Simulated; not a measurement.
**Run report: CH6FNSi (charge −1), geometry relaxation (part 1 of 2)**

System: CH6FNSi, charge −1, multiplicity 2.
Method: r2SCAN/def2-SVP, UKS.

The geometry comes from this level: PBE0-D4/def2-TZVP. Figures and captions count atoms from 1; the log counts them from 0 in places.

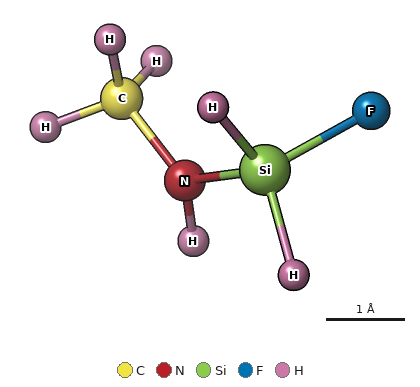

Fig. 1: The input geometry (ball-and-stick view, seen at a tilt). Bond lengths as drawn: C–H 1.09 to 1.10 Å, C–N 1.45 Å, F–Si 1.61 Å, H–N 1.01 Å, H–Si 1.48 Å and N–Si 1.69 Å.

### The input
```yaml
basis:
  gaussian:
    orbitals: def2-SVP
crystal:
  periodic: [false, false, false]
  atoms:
    - symbol: C
      position_ang: [-0.849800, 0.857200, -0.709100]
    - symbol: "N"
      position_ang: [-0.509200, -0.078400, 0.343000]
    - symbol: Si
      position_ang: [1.025800, -0.740400, 0.610900]
    - symbol: F
      position_ang: [1.444900, -1.904300, -0.413400]
    - symbol: H
      position_ang: [-1.310500, 0.373600, -1.577700]
    - symbol: H
      position_ang: [-1.532000, 1.630300, -0.344200]
    - symbol: H
      position_ang: [0.055800, 1.360600, -1.055300]
    - symbol: H
      position_ang: [-1.307300, -0.518400, 0.772500]
    - symbol: H
      position_ang: [1.028500, -1.356200, 1.956800]
    - symbol: H
      position_ang: [2.036700, 0.324700, 0.419600]
total_charge: -1
magnetization:
  spin_polarized: true
  initial_magnetization: 1
hamiltonian:
  xc: {name: r2SCAN}
relax: {}
```

Machine: 1 thread of Arm Neoverse V1, 24 GiB of memory available, shared host.

Launched with:
```bash
dft run in.yaml --threads 1 --pin off --max-ram 3480MiB --events-out events.jsonl --progress --plain --runs-dir runs
```

### The program's output
```
The last accepted step is kept in runs//last_step.txt (removed where the run ends without a failure and the disk answers)
Functional definition: r2SCAN
  name "r2SCAN"
  parameter k0 = 0.174
  parameter k1 = 0.065
  parameter a1 = 4.9479
  exchange = r2scan_x(k0 = k0, k1 = k1, a1 = a1)
  correlation = r2scan_c
1022 factors; their error is unknown
mean field evaluation 1: about -13204.7342 eV, gradient 2.7e1 eV
mean field evaluation 2: about -13193.8513 eV, gradient 5.3e1 eV
mean field evaluation 4: about -13208.2933 eV, gradient 4.4e0 eV
mean field evaluation 8: about -13208.4046 eV, gradient 1.6e-1 eV
mean field evaluation 16: about -13208.3399 eV, gradient 7.5e-4 eV
mean field evaluation 32: about -13208.2689 eV, gradient 2.9e0 eV
mean field -13208.33987731 eV, -485.3975375569 hartree, gradient 3.6e-5 eV, S^2 0.753442; 4 other end points of the search recorded, 0 dependent functions left out
the calculation of the forces begins
reference -13208.33988942 eV, -485.3975380020 hartree; 22, 21 occupied and 68, 69 virtual orbitals, 1022 factors
relax step   1: F+E_penalty+E_count = -13208.33987731 eV  Δ(F+E_penalty+E_count) = +0.000e0 eV  max|allowed force component| = 1.799e0 eV/Å  Δτ_max = 0.0000 Å  (86 SCF iters, accepted)
these checks for a lower state are left out or cut short: starts, cluster_reference, orbital_swaps, neighbouring_geometries, increment
1022 factors; their error is unknown
mean field -13208.66837626 eV, -485.4096096707 hartree, gradient 2.3e-5 eV, S^2 0.754327; 0 other end points of the search recorded, 0 dependent functions left out
[... from here on the field's lines of each further geometry are left out, up to the last ...]
relax step   2: F+E_penalty+E_count = -13208.66837626 eV  Δ(F+E_penalty+E_count) = -3.285e-1 eV  max|allowed force component| = 1.291e0 eV/Å  Δτ_max = 0.1533 Å  (41 SCF iters, accepted)
relax step   3: F+E_penalty+E_count = -13208.97664783 eV  Δ(F+E_penalty+E_count) = -3.083e-1 eV  max|allowed force component| = 9.479e-1 eV/Å  Δτ_max = 0.1954 Å  (39 SCF iters, accepted)
relax step   4: F+E_penalty+E_count = -13209.23992274 eV  Δ(F+E_penalty+E_count) = -2.633e-1 eV  max|allowed force component| = 2.012e0 eV/Å  Δτ_max = 0.1933 Å  (40 SCF iters, accepted)
relax step   5: F+E_penalty+E_count = -13209.39940326 eV  Δ(F+E_penalty+E_count) = -1.595e-1 eV  max|allowed force component| = 1.975e0 eV/Å  Δτ_max = 0.1967 Å  (35 SCF iters, accepted)
relax step   6: F+E_penalty+E_count = -13209.48709641 eV  Δ(F+E_penalty+E_count) = -8.769e-2 eV  max|allowed force component| = 7.329e-1 eV/Å  Δτ_max = 0.0974 Å  (35 SCF iters, accepted)
relax step   7: F+E_penalty+E_count = -13209.54117253 eV  Δ(F+E_penalty+E_count) = -5.408e-2 eV  max|allowed force component| = 2.856e-1 eV/Å  Δτ_max = 0.2000 Å  (34 SCF iters, accepted)
relax step   8: F+E_penalty+E_count = -13209.55622078 eV  Δ(F+E_penalty+E_count) = -1.505e-2 eV  max|allowed force component| = 2.056e-1 eV/Å  Δτ_max = 0.0605 Å  (33 SCF iters, accepted)
relax step   9: F+E_penalty+E_count = -13209.56700337 eV  Δ(F+E_penalty+E_count) = -1.078e-2 eV  max|allowed force component| = 1.088e-1 eV/Å  Δτ_max = 0.0693 Å  (35 SCF iters, accepted)
relax step  10: F+E_penalty+E_count = -13209.57106603 eV  Δ(F+E_penalty+E_count) = -4.063e-3 eV  max|allowed force component| = 7.889e-2 eV/Å  Δτ_max = 0.0436 Å  (34 SCF iters, accepted)
relax step  11: F+E_penalty+E_count = -13209.57721070 eV  Δ(F+E_penalty+E_count) = -6.145e-3 eV  max|allowed force component| = 1.372e-1 eV/Å  Δτ_max = 0.1013 Å  (34 SCF iters, accepted)
relax step  12: F+E_penalty+E_count = -13209.58008272 eV  Δ(F+E_penalty+E_count) = -2.872e-3 eV  max|allowed force component| = 2.742e-1 eV/Å  Δτ_max = 0.1003 Å  (35 SCF iters, accepted)
relax step  13: F+E_penalty+E_count = -13209.58878292 eV  Δ(F+E_penalty+E_count) = -8.700e-3 eV  max|allowed force component| = 3.856e-1 eV/Å  Δτ_max = 0.0891 Å  (35 SCF iters, accepted)
relax step  14: F+E_penalty+E_count = -13209.58477831 eV  Δ(F+E_penalty+E_count) = +4.005e-3 eV  max|allowed force component| = 3.956e-1 eV/Å  Δτ_max = 0.1893 Å  (38 SCF iters, rejected (line search))
relax step  15: F+E_penalty+E_count = -13209.60814251 eV  Δ(F+E_penalty+E_count) = -1.936e-2 eV  max|allowed force component| = 1.305e-1 eV/Å  Δτ_max = 0.0923 Å  (34 SCF iters, accepted)
relax step  16: F+E_penalty+E_count = -13209.61355407 eV  Δ(F+E_penalty+E_count) = -5.412e-3 eV  max|allowed force component| = 1.241e-1 eV/Å  Δτ_max = 0.0975 Å  (33 SCF iters, accepted)
relax step  17: F+E_penalty+E_count = -13209.61554675 eV  Δ(F+E_penalty+E_count) = -1.993e-3 eV  max|allowed force component| = 8.625e-2 eV/Å  Δτ_max = 0.0181 Å  (35 SCF iters, accepted)
relax step  18: F+E_penalty+E_count = -13209.61570896 eV  Δ(F+E_penalty+E_count) = -1.622e-4 eV  max|allowed force component| = 1.904e-1 eV/Å  Δτ_max = 0.0167 Å  (35 SCF iters, accepted)
relax step  19: F+E_penalty+E_count = -13209.61710346 eV  Δ(F+E_penalty+E_count) = -1.394e-3 eV  max|allowed force component| = 8.854e-2 eV/Å  Δτ_max = 0.0127 Å  (36 SCF iters, accepted)
relax step  20: F+E_penalty+E_count = -13209.61779279 eV  Δ(F+E_penalty+E_count) = -6.893e-4 eV  max|allowed force component| = 3.959e-2 eV/Å  Δτ_max = 0.0163 Å  (35 SCF iters, accepted)
relax step  21: F+E_penalty+E_count = -13209.61969151 eV  Δ(F+E_penalty+E_count) = -1.899e-3 eV  max|allowed force component| = 1.645e-1 eV/Å  Δτ_max = 0.0606 Å  (34 SCF iters, accepted)
relax step  22: F+E_penalty+E_count = -13209.62163008 eV  Δ(F+E_penalty+E_count) = -1.939e-3 eV  max|allowed force component| = 3.543e-1 eV/Å  Δτ_max = 0.0433 Å  (35 SCF iters, accepted)
relax step  23: F+E_penalty+E_count = -13209.61915834 eV  Δ(F+E_penalty+E_count) = +2.472e-3 eV  max|allowed force component| = 2.584e-1 eV/Å  Δτ_max = 0.1631 Å  (40 SCF iters, rejected (line search))
relax step  24: F+E_penalty+E_count = -13209.63082599 eV  Δ(F+E_penalty+E_count) = -9.196e-3 eV  max|allowed force component| = 1.272e-1 eV/Å  Δτ_max = 0.0796 Å  (33 SCF iters, accepted)
relax step  25: F+E_penalty+E_count = -13209.63757849 eV  Δ(F+E_penalty+E_count) = -6.753e-3 eV  max|allowed force component| = 8.472e-2 eV/Å  Δτ_max = 0.0999 Å  (32 SCF iters, accepted)
relax step  26: F+E_penalty+E_count = -13209.64512030 eV  Δ(F+E_penalty+E_count) = -7.542e-3 eV  max|allowed force component| = 2.504e-1 eV/Å  Δτ_max = 0.1463 Å  (34 SCF iters, accepted)
relax step  27: F+E_penalty+E_count = -13209.64937212 eV  Δ(F+E_penalty+E_count) = -4.252e-3 eV  max|allowed force component| = 4.422e-1 eV/Å  Δτ_max = 0.1671 Å  (33 SCF iters, accepted)
relax step  28: F+E_penalty+E_count = -13209.67037388 eV  Δ(F+E_penalty+E_count) = -2.100e-2 eV  max|allowed force component| = 3.179e-1 eV/Å  Δτ_max = 0.0585 Å  (35 SCF iters, accepted)
relax step  29: F+E_penalty+E_count = -13209.63980029 eV  Δ(F+E_penalty+E_count) = +3.057e-2 eV  max|allowed force component| = 5.364e-1 eV/Å  Δτ_max = 0.2000 Å  (39 SCF iters, rejected (line search))
relax step  30: F+E_penalty+E_count = -13209.68882125 eV  Δ(F+E_penalty+E_count) = -1.845e-2 eV  max|allowed force component| = 1.428e-1 eV/Å  Δτ_max = 0.0985 Å  (33 SCF iters, accepted)
relax step  31: F+E_penalty+E_count = -13209.69485776 eV  Δ(F+E_penalty+E_count) = -6.037e-3 eV  max|allowed force component| = 1.058e-1 eV/Å  Δτ_max = 0.0998 Å  (34 SCF iters, accepted)
relax step  32: F+E_penalty+E_count = -13209.70204423 eV  Δ(F+E_penalty+E_count) = -7.186e-3 eV  max|allowed force component| = 9.416e-2 eV/Å  Δτ_max = 0.0874 Å  (35 SCF iters, accepted)
relax step  33: F+E_penalty+E_count = -13209.70454799 eV  Δ(F+E_penalty+E_count) = -2.504e-3 eV  max|allowed force component| = 7.570e-2 eV/Å  Δτ_max = 0.0528 Å  (34 SCF iters, accepted)
relax step  34: F+E_penalty+E_count = -13209.68811929 eV  Δ(F+E_penalty+E_count) = +1.643e-2 eV  max|allowed force component| = 5.858e-1 eV/Å  Δτ_max = 0.0529 Å  (33 SCF iters, rejected (line search))
relax step  35: F+E_penalty+E_count = -13209.70544674 eV  Δ(F+E_penalty+E_count) = -8.988e-4 eV  max|allowed force component| = 1.802e-2 eV/Å  Δτ_max = 0.0256 Å  (35 SCF iters, accepted)
relax step  36: F+E_penalty+E_count = -13209.70563377 eV  Δ(F+E_penalty+E_count) = -1.870e-4 eV  max|allowed force component| = 2.065e-2 eV/Å  Δτ_max = 0.0196 Å  (35 SCF iters, accepted)
relax step  37: F+E_penalty+E_count = -13209.70571337 eV  Δ(F+E_penalty+E_count) = -7.960e-5 eV  max|allowed force component| = 1.053e-2 eV/Å  Δτ_max = 0.0071 Å  (28 SCF iters, accepted)
the calculation of the forces begins
reference -13209.70573613 eV, -485.4477319426 hartree; 22, 21 occupied and 68, 69 virtual orbitals, 1022 factors
relax step  38: F+E_penalty+E_count = -13209.70572482 eV  Δ(F+E_penalty+E_count) = -1.145e-5 eV  max|allowed force component| = 5.626e-3 eV/Å  Δτ_max = 0.0027 Å  (28 SCF iters, accepted)
```

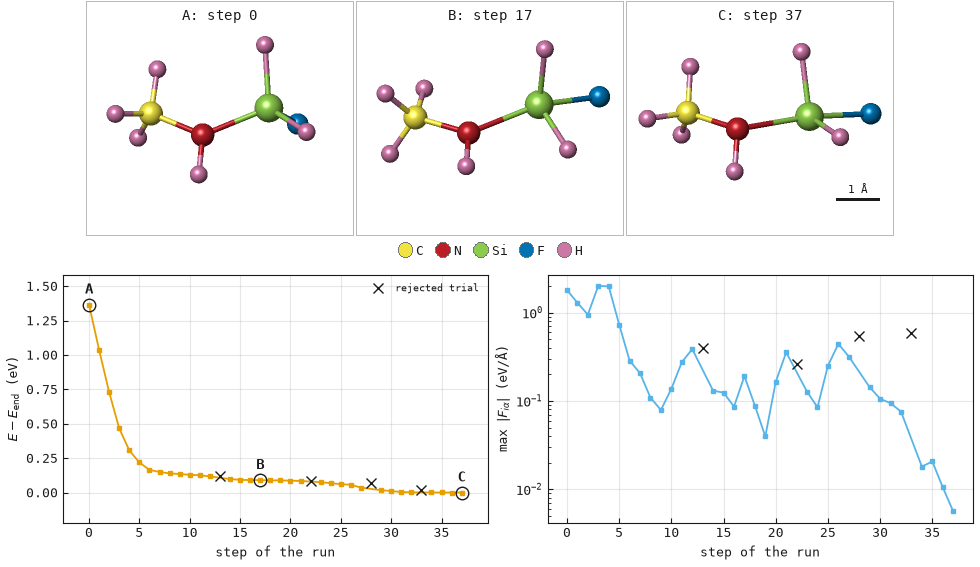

Fig. 2: Frames of the relaxation (ball-and-stick view, seen at a tilt) above the curves, on which the letters mark them (the first geometry is step 0 here and step 1 in the log).

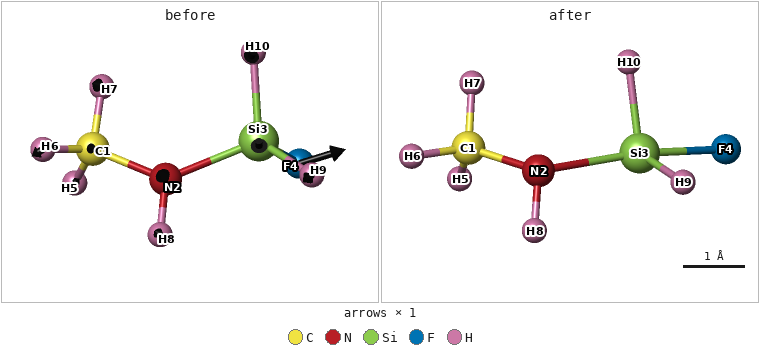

Fig. 3: Before (left) and after (right) the relaxation, at one scale (ball-and-stick view, seen at a tilt). The black arrows give the displacements, at true length. The atom that moves furthest after the best rigid fit is F4 (0.82 Å). Largest moves by element: F 0.82 Å, Si 0.39 Å, H 0.34 Å, N 0.32 Å, C 0.14 Å. Among the contacts that change: N2–Si3 1.693 → 1.901 Å, Si3–F4 1.606 → 1.736 Å, Si3–H10 1.481 → 1.530 Å, C1–H5 1.096 → 1.125 Å. Among the angles that change: N2–Si3–F4 114.8° → 169.6°, N2–Si3–H9 108.0° → 90.7°, N2–Si3–H10 108.5° → 91.7°. Over 37 geometry steps the energy falls by 1.366 eV. Largest force component: 1.8 eV/Å at the start, 0.0056 eV/Å at the end. The line search rejected the trial steps at points 13, 22, 28, 33 (counted from 0) and went back. (Atoms are counted from 1 in the order of the input.)

```
1022 factors; their error is unknown
mean field -13209.70572482 eV, -485.4477315269 hartree, gradient 2.0e-5 eV, S^2 0.754114; 1 other end points of the search recorded, 0 dependent functions left out
the calculation of the forces begins
reference -13209.70573613 eV, -485.4477319426 hartree; 22, 21 occupied and 68, 69 virtual orbitals, 1022 factors
Total energy: -13209.70573613 eV, -485.4477319426 hartree
Atom 0 at    -0.917968     0.952401    -0.614543 Å, force    -0.001916    -0.000139     0.002131 eV/Å
Atom 1 at    -0.527400     0.174814     0.529789 Å, force    -0.001681     0.000490    -0.004547 eV/Å
Atom 2 at     0.956729    -0.993370     0.311372 Å, force     0.005626    -0.001290     0.001849 eV/Å
Atom 3 at     2.132567    -2.202195    -0.102274 Å, force    -0.001529     0.000120    -0.000615 eV/Å
Atom 4 at    -1.224755     0.372041    -1.527988 Å, force     0.000793    -0.000361     0.001009 eV/Å
Atom 5 at    -1.750326     1.659246    -0.397051 Å, force     0.000546     0.000294    -0.000731 eV/Å
Atom 6 at    -0.061190     1.572981    -0.944227 Å, force    -0.000740    -0.000412     0.001337 eV/Å
Atom 7 at    -1.328627    -0.387415     0.833865 Å, force    -0.000184     0.001723    -0.000310 eV/Å
Atom 8 at     0.889132    -1.384750     1.787789 Å, force    -0.000155    -0.000102     0.000095 eV/Å
Atom 9 at     1.914738     0.184948     0.126368 Å, force    -0.000760    -0.000323    -0.000219 eV/Å
Dipole moment:    -0.546432     0.309855    -0.161430 e Å
```

### Trajectory as extended XYZ (Å, eV, eV/Å), 21 of the 38 frames kept, from step=1 to step=38
```
10
Properties=species:S:1:pos:R:3:forces:R:3 step=1 energy=-13208.33988
C    -0.8498    0.8572   -0.7091    0.5245  -0.1522   0.4329
N    -0.5092   -0.0784    0.3430    1.3568   1.0097  -0.4779
Si    1.0258   -0.7404    0.6109   -0.0442   1.7989  -0.0556
F     1.4449   -1.9043   -0.4134    0.7644  -1.6244  -0.8585
H    -1.3105    0.3736   -1.5777   -0.5038  -0.4483  -0.7023
H    -1.5320    1.6303   -0.3442   -0.7733   0.4436   0.4117
H     0.0558    1.3606   -1.0553    0.5065   0.0670  -0.1737
H    -1.3073   -0.5184    0.7725   -1.7347  -0.7062   0.8977
H     1.0285   -1.3562    1.9568   -0.4100  -0.5551   0.4850
H     2.0367    0.3247    0.4196    0.3138   0.1671   0.0406
10
Properties=species:S:1:pos:R:3:forces:R:3 step=3 energy=-13208.97665
C    -0.9086    0.8742   -0.7375   -0.2919  -0.0893   0.0529
N    -0.4593   -0.0253    0.3044   -0.9479  -0.1304   0.5814
Si    1.1133   -0.6723    0.4989   -0.1428   0.0281  -0.8578
F     1.6350   -2.0211   -0.3529    0.2991  -0.2971   0.1333
H    -1.4375    0.3425   -1.5889    0.1613   0.2186   0.2338
H    -1.6460    1.6163   -0.3054    0.2718  -0.1976  -0.2323
H    -0.0099    1.3757   -1.1606   -0.2708  -0.0483  -0.0085
H    -1.2819   -0.3782    0.9215    0.4428   0.4328  -0.3232
H     0.8015   -1.4617    1.8294    0.3355   0.3836  -0.3162
H     2.2763    0.2987    0.5941    0.1428  -0.3004   0.7365
10
Properties=species:S:1:pos:R:3:forces:R:3 step=5 energy=-13209.39940
C    -0.9786    0.8679   -0.7494   -0.1886  -0.0538   0.0683
N    -0.4769   -0.0134    0.2793   -1.9749   0.0863   0.8113
Si    1.1463   -0.6525    0.3292    1.2350  -0.4129   0.5386
F     1.7252   -2.1229   -0.3455   -0.0566   0.1479  -0.0316
H    -1.5316    0.3484   -1.5781   -0.0141   0.1105   0.1276
H    -1.6734    1.6355   -0.3254    0.2041  -0.0537  -0.2025
H    -0.1062    1.3612   -1.2258   -0.1498   0.0083  -0.0044
H    -1.2449   -0.2903    0.9849    1.2526   0.3367  -1.0497
H     0.8296   -1.3593    1.6908    0.0206   0.0225  -0.1093
H     2.3934    0.1739    0.9432   -0.3282  -0.1918  -0.1482
```

Time and hardware: the run behind this (10 atoms in its input) took 5.7 min of wall time on one thread of Arm Neoverse V1. The machine was shared, so the time is rough. The program was a development build.
